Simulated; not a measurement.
# Vibrational spectrum of crystalline BeSe

BeSe (space group P6₃mc, No. 186), with a = 3.616 Å and c = 5.962 Å. Frequencies computed with PBEsol by density-functional perturbation theory on 3 × 3 × 2 wavevectors, at the computed lattice constants. The density of states is smoothed a little.

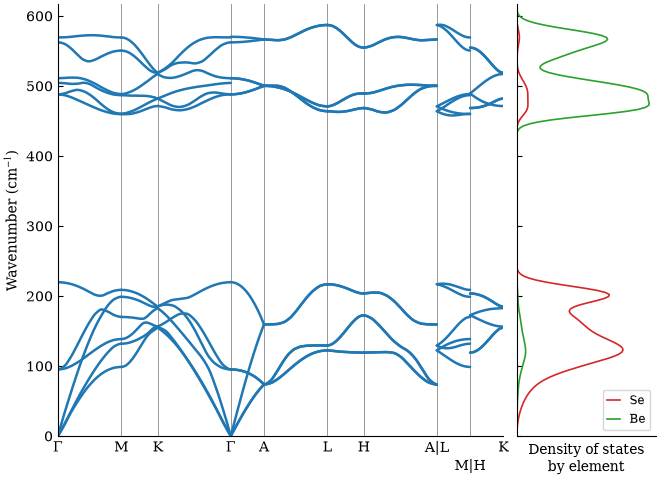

The primitive cell holds four atoms, which makes 12 branches: three acoustic ones and nine optical ones. On the lines shown the spectrum ends at 588 cm⁻¹, at L. A gap from 220 to 458 cm⁻¹ parts the lower 6 branches from the upper 6. Se has most of the kinetic energy under the gap (about 95 %), Be over it (about 95 %). Half of the modes lie below 220 cm⁻¹, and the density of states is highest near 475 cm⁻¹. Along Γ–A, for example, the two lowest branches coincide: they are the transverse acoustic pair, which reaches 73.7 cm⁻¹ at A. With these modes the heat capacity at 300 K is 79 % of the Dulong–Petit value.

The structure was drawn up for calculations; no measured crystal of this kind stands behind it.

Cost of the run (DFPT phonons, PBEsol, BeSe, 4 atoms, k-mesh 6×6×4, cutoff 420 eV, q-mesh 3×3×2): 91 s of wall time on 4 threads of Arm Neoverse V2, shared host.
